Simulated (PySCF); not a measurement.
**What a change does: excited-state calculation on C2H7BO2S**

System: C2H7BO2S.
Method of the first run: TDDFT PBE0/def2-SVP, vertical, gas phase, core orbitals frozen in the response (PySCF 2.14.0).

The geometry comes from this level: PBE0-D3(BJ)/def2-SVP. Text and figures count atoms from 1; the logs count them from 0 in places.

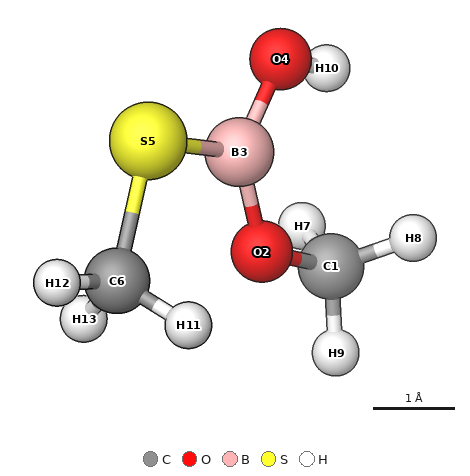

**Figure 1.** The structure as given in the input (ball-and-stick view, seen at a tilt; atoms are numbered from 1 in the order of the input). Bond lengths as drawn: B–O 1.36 Å, B–S 1.82 Å, C–H 1.10 to 1.11 Å, C–O 1.40 Å, C–S 1.82 Å and H–O 0.96 Å.

The input, the first run:
```
{"job": {"kind": "uv", "xc": "PBE0", "basis": "def2-SVP"}, "charge": 0, "multiplicity": 1}
C     -1.798842     0.783646     0.055698
O     -0.461936     0.372772     0.006695
B     -0.114313    -0.930132    -0.204189
O     -1.001993    -1.946952    -0.381468
S      1.648018    -1.363345    -0.257472
C      2.413059     0.255389     0.041209
H     -2.332427     0.578985    -0.891110
H     -2.351319     0.302124     0.883318
H     -1.824660     1.869652     0.222706
H     -1.923159    -1.672698    -0.375814
H      2.171662     0.628259     1.045334
H      3.499093     0.116352    -0.040960
H      2.083728     0.991088    -0.703858
```

The first line tells a small driver script what to run in PySCF; the rest is the geometry in Å.

Command:
```bash
OMP_NUM_THREADS=1 python <driver script> task.json out
```

Hardware: 1 CPU thread, shared host.

Output (the first run):
```
coarse grid: 11400 points
cycle   1  E = -653.0939188550  dE =  6.325e-01  |g| = 7.673e-01  |ddm| = 3.614e+00
cycle   2  E = -653.0029674123  dE =  9.095e-02  |g| = 1.048e+00  |ddm| = 1.378e+00
cycle   3  E = -653.2058929601  dE = -2.029e-01  |g| = 6.855e-02  |ddm| = 8.049e-01
cycle   4  E = -653.2069391911  dE = -1.046e-03  |g| = 1.917e-02  |ddm| = 9.997e-02
cycle   5  E = -653.2070356988  dE = -9.651e-05  |g| = 5.472e-03  |ddm| = 3.054e-02
cycle   6  E = -653.2070432490  dE = -7.550e-06  |g| = 1.532e-03  |ddm| = 7.236e-03
final grid: 105392 points
cycle   7  E = -653.2892128571  dE = -2.706e-05  |g| = 1.040e-02  |ddm| = 2.855e-02
cycle   8  E = -653.2891975289  dE =  1.533e-05  |g| = 1.341e-02  |ddm| = 1.887e-02
cycle   9  E = -653.2892373687  dE = -3.984e-05  |g| = 7.917e-04  |ddm| = 1.060e-02
cycle  10  E = -653.2892375154  dE = -1.467e-07  |g| = 1.682e-04  |ddm| = 9.392e-04
cycle  11  E = -653.2892375221  dE = -6.684e-09  |g| = 4.954e-05  |ddm| = 2.132e-04
cycle  12  E = -653.2892375227  dE = -5.880e-10  |g| = 1.949e-05  |ddm| = 5.925e-05
converged SCF energy = -653.2892375227

Static polarisability (au): isotropic 55.061, principal 39.791 55.106 70.287

Singlet excitations
state   eV       nm        f      main configurations
  1   6.4917    191.0   0.00059   H->L+2 0.51, H->L 0.44
  2   6.7029    185.0   0.00174   H->L 0.53, H->L+2 0.44
  3   7.0388    176.1   0.16679   H->L+1 0.95
  4   8.1741    151.7   0.00005   H->L+3 0.65, H->L+4 0.23
  5   8.4448    146.8   0.01524   H-2->L 0.77
  6   8.4676    146.4   0.01083   H-1->L+1 0.80, H-2->L 0.11
  7   8.5039    145.8   0.00413   H-1->L 0.77, H-1->L+1 0.10, H-1->L+2 0.09
  8   8.6667    143.1   0.00411   H->L+4 0.56, H->L+3 0.27
  9   8.7548    141.6   0.08274   H-1->L+2 0.84, H-1->L 0.09
 10   8.9257    138.9   0.00522   H->L+5 0.66, H->L+7 0.19

Triplet excitations (Tamm-Dancoff, eV): 5.9092 6.0449 6.5702 7.5176
```

For the second run the input was changed thus:
```diff
-"basis": "def2-SVP"
+"basis": "def2-TZVP"
```

What does this change do to the results?

The total energy of the second run is 269.1 kcal/mol lower, which measures the change of settings and not a stability. The HOMO goes from −6.52 to −6.70 eV. The LUMO goes from 1.11 to 0.52 eV. The dipole moment goes from 3.70 to 3.49 D. The lowest excitation goes from 6.49 to 6.09 eV. The strongest computed line goes from 7.04 to 6.81 eV (the strongest in each run, whichever transition that is). The SCF takes 14 iterations against 12. The basis functions go from 123 to 234.

Output (the second run):
```
coarse grid: 11400 points
cycle   1  E = -653.6009444890  dE =  6.662e-01  |g| = 8.225e-01  |ddm| = 2.598e+00
cycle   2  E = -653.4766204367  dE =  1.243e-01  |g| = 1.184e+00  |ddm| = 1.221e+00
cycle   3  E = -653.7217909574  dE = -2.452e-01  |g| = 7.724e-02  |ddm| = 7.740e-01
cycle   4  E = -653.7229625710  dE = -1.172e-03  |g| = 3.152e-02  |ddm| = 8.406e-02
cycle   5  E = -653.7231900994  dE = -2.275e-04  |g| = 7.425e-03  |ddm| = 2.968e-02
cycle   6  E = -653.7232006102  dE = -1.051e-05  |g| = 2.826e-03  |ddm| = 6.290e-03
cycle   7  E = -653.7232023716  dE = -1.761e-06  |g| = 6.040e-04  |ddm| = 2.329e-03
final grid: 105392 points
cycle   8  E = -653.7180637492  dE = -8.020e-05  |g| = 1.039e-02  |ddm| = 5.913e-02
cycle   9  E = -653.7180518004  dE =  1.195e-05  |g| = 1.268e-02  |ddm| = 1.247e-02
cycle  10  E = -653.7180842350  dE = -3.243e-05  |g| = 1.094e-03  |ddm| = 7.104e-03
cycle  11  E = -653.7180844441  dE = -2.091e-07  |g| = 3.464e-04  |ddm| = 8.694e-04
cycle  12  E = -653.7180844701  dE = -2.604e-08  |g| = 8.506e-05  |ddm| = 2.831e-04
cycle  13  E = -653.7180844715  dE = -1.393e-09  |g| = 3.061e-05  |ddm| = 6.345e-05
cycle  14  E = -653.7180844717  dE = -1.730e-10  |g| = 8.583e-06  |ddm| = 2.149e-05
converged SCF energy = -653.7180844717

Static polarisability (au): isotropic 64.952, principal 49.794 65.642 79.420

Singlet excitations
state   eV       nm        f      main configurations
  1   6.0917    203.5   0.00018   H->L+1 0.86
  2   6.2000    200.0   0.00718   H->L 0.90, H->L+1 0.08
  3   6.8096    182.1   0.15159   H->L+2 0.95
  4   7.4456    166.5   0.01516   H->L+3 0.77, H->L+4 0.14
  5   7.9736    155.5   0.00628   H->L+4 0.54, H-2->L 0.26, H->L+3 0.11
  6   8.0650    153.7   0.01748   H-2->L 0.64, H->L+4 0.15
  7   8.0980    153.1   0.00813   H-1->L 0.90
  8   8.1943    151.3   0.07201   H-1->L+1 0.91
  9   8.2640    150.0   0.00231   H-1->L+2 0.73, H->L+5 0.15
 10   8.3393    148.7   0.00360   H->L+5 0.63, H->L+6 0.13, H->L+4 0.10

Triplet excitations (Tamm-Dancoff, eV): 5.5412 5.8146 6.1009 7.1272
```

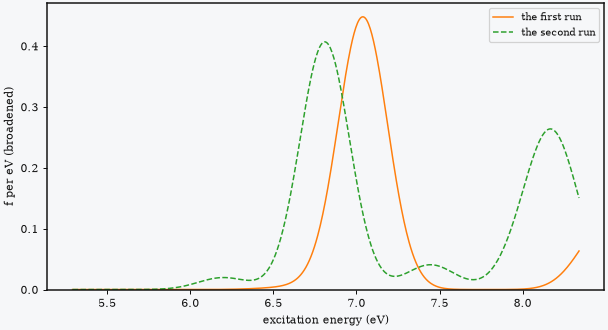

**Figure 2.** Absorption of the two runs from their computed states, each broadened by a Gaussian of 0.35 eV full width; the range ends where the shorter list of states ends.

The two runs side by side:

| quantity | the first run | the second run |
| --- | --- | --- |
| outcome | converged | converged |
| total energy (hartree) | −653.289238 | −653.718084 |
| HOMO (eV) | −6.52 | −6.70 |
| LUMO (eV) | 1.11 | 0.52 |
| dipole moment (D) | 3.70 | 3.49 |
| lowest excitation (eV) | 6.49 | 6.09 |
| SCF iterations | 12 | 14 |
| strongest computed line (eV) | 7.04 | 6.81 |
| basis functions | 123 | 234 |
| wall time (shared host) | 21 s | 57 s |

Hardware for the timed runs behind this: one thread of Arm Neoverse N1. The machines were shared with other jobs.
